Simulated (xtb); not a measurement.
**BSiN2H7O (SMILES NB(N)O[SiH3]) at GFN-FF**

Aim: the energy change on altering one bond length of BSiN2H7O at GFN-FF, from 2 runs. 

Program for the calculation: xtb 6.7.1.

19 further runs of the same task are left out: 1 that didn't finish, 18 set aside as unsound or not needed.

## 1. The molecule

The species is BSiN2H7O (12 atoms), meant as a singlet with charge 0. As SMILES, `NB(N)O[SiH3]`. Geometry: relaxed at PBE0-D4/def2-TZVP.

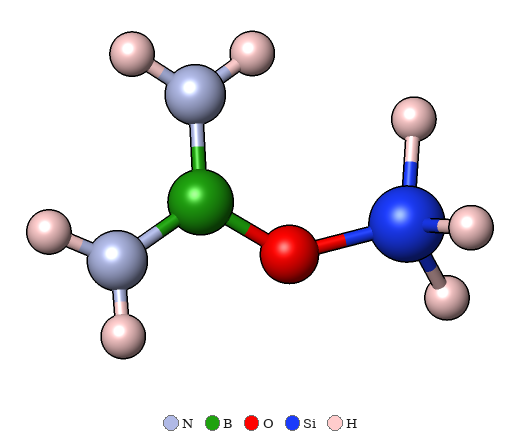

Viewed from a chosen angle; nitrogen light blue, boron green, oxygen red, silicon blue, hydrogen pink.

## 2. Energy and forces at GFN-FF

File mol.xyz:

```xyz
12
BH7N2OSi
N     -0.95530000     1.06200000     0.63340000
B     -0.31740000    -0.20340000     0.68360000
N     -0.41790000    -1.05670000     1.80600000
O      0.44380000    -0.65460000    -0.38280000
Si     1.03550000    -0.01360000    -1.75900000
H     -0.94510000     1.64000000    -0.18650000
H     -1.53400000     1.41760000     1.37120000
H      0.05640000    -1.94010000     1.82860000
H     -0.95240000    -0.85010000     2.62800000
H      0.21440000     1.14480000    -2.21790000
H      1.01760000    -1.05770000    -2.81290000
H      2.43120000     0.45650000    -1.55740000
```

On the command line:

```
$ xtb mol.xyz --gff --grad --parallel 1 | tee run.log
```

Output:

```text
* xtb version 6.7.1
[...]
         ::                     SUMMARY                     ::
         :::::::::::::::::::::::::::::::::::::::::::::::::::::
         :: total energy              -1.526961575946 Eh    ::
         :: gradient norm              0.039551937682 Eh/a0 ::
         ::.................................................::
         :: bond energy               -1.528867169404 Eh    ::
         :: angle energy               0.024629154044 Eh    ::
         :: torsion energy             0.000195194073 Eh    ::
         :: repulsion energy           0.077554129478 Eh    ::
         :: electrostat energy        -0.095879840400 Eh    ::
         :: dispersion energy         -0.004838900322 Eh    ::
         :: HB energy                 -0.000000464084 Eh    ::
         :: XB energy                  0.000000000000 Eh    ::
         :: bonded atm energy          0.000246320668 Eh    ::
         :: external energy            0.000000000000 Eh    ::
         :: add. restraining           0.000000000000 Eh    ::
         :: total charge              -0.000000000000 e     ::
[...]
molecular dipole:
                 x           y           z       tot (Debye)
 q only:       -0.061       0.364      -0.132       0.997
           -------------------------------------------------
          | TOTAL ENERGY               -1.526961575946 Eh   |
          | GRADIENT NORM               0.039551937682 Eh/α |
           -------------------------------------------------
########################################################################
[WARNING] Runtime exception occurred
-1- gfnff_setup: Could not read topology file.
########################################################################
[...]
```

Standard error:

```text
normal termination of xtb
```

It took 0.017 s on 1 thread of Intel Xeon 6975P-C (Granite Rapids), shared host.

## 3. The distorted shape at the same level

File geom.xyz:

```xyz
12

N     -1.06949     1.12969     0.79338
B     -0.43159    -0.13571     0.84358
N     -0.53209    -0.98901     1.96598
O      0.44380    -0.65460    -0.38280
Si     1.03550    -0.01360    -1.75900
H     -1.05929     1.70769    -0.02652
H     -1.64819     1.48529     1.53118
H     -0.05779    -1.87241     1.98858
H     -1.06659    -0.78241     2.78798
H      0.21440     1.14480    -2.21790
H      1.01760    -1.05770    -2.81290
H      2.43120     0.45650    -1.55740
```

On the command line:

```
$ xtb geom.xyz --grad --gff -c 0 | tee xtb.out
```

Output:

```text
* xtb version 6.7.1
[...]
         ::                     SUMMARY                     ::
         :::::::::::::::::::::::::::::::::::::::::::::::::::::
         :: total energy              -1.516358184940 Eh    ::
         :: gradient norm              0.099941123749 Eh/a0 ::
         ::.................................................::
         :: bond energy               -1.512066529079 Eh    ::
         :: angle energy               0.024121905823 Eh    ::
         :: torsion energy             0.000135311711 Eh    ::
         :: repulsion energy           0.069026429277 Eh    ::
         :: electrostat energy        -0.093052520292 Eh    ::
         :: dispersion energy         -0.004719452062 Eh    ::
         :: HB energy                 -0.000000740601 Eh    ::
         :: XB energy                  0.000000000000 Eh    ::
         :: bonded atm energy          0.000197410283 Eh    ::
         :: external energy            0.000000000000 Eh    ::
         :: add. restraining           0.000000000000 Eh    ::
         :: total charge              -0.000000000000 e     ::
[...]
molecular dipole:
                 x           y           z       tot (Debye)
 q only:       -0.064       0.388      -0.144       1.063
           -------------------------------------------------
          | TOTAL ENERGY               -1.516358184940 Eh   |
          | GRADIENT NORM               0.099941123749 Eh/α |
           -------------------------------------------------
########################################################################
[WARNING] Runtime exception occurred
-1- gfnff_setup: Could not read topology file.
########################################################################
[...]
```

Standard error:

```text
normal termination of xtb
```

Run time: 0.017 s. Hardware: 1 thread of Intel Xeon 6975P-C (Granite Rapids), shared host.

## 4. What came out

Level: GFN-FF.

```
                                                         quantity          value
                      first shape: steric energy (arbitrary zero)    -1.52696 Eh
                 first shape: dipole moment (from atomic charges)         1.00 D
                                   first shape: dispersion energy  -12.70 kJ/mol
                            first shape: largest force on an atom     1.675 eV/Å
                  distorted shape: steric energy (arbitrary zero)    -1.51636 Eh
             distorted shape: dipole moment (from atomic charges)         1.06 D
                               distorted shape: dispersion energy  -12.39 kJ/mol
                        distorted shape: largest force on an atom     3.655 eV/Å
energy change with the B2–O4 bond stretched from 1.386 to 1.594 Å       0.289 eV
```

**Reading.** With the B2–O4 bond stretched from 1.386 to 1.594 Å the energy rises by 0.29 eV (6.7 kcal/mol). The first shape isn't relaxed at this level, so the change isn't measured from a minimum. The largest force (first shape) is 1.68 eV/Å: the shape isn't a stationary point for this species at this level.
